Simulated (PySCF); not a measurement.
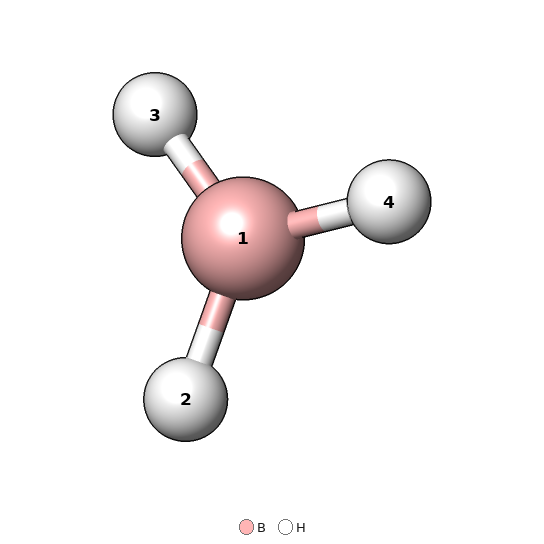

The computed structure is the end point of a PBE0-D3(BJ)/def2-SVP optimisation. No frequency run is at hand to confirm it as a minimum.

What are the angles H2–B1–H3?

```tsv
angle	degrees
H2–B1–H3	120.2
```

Time and hardware: the PBE0-D3(BJ)/def2-SVP geometry optimisation behind this took 0.72 s of wall time on one thread of Arm Neoverse V2. Shared host.
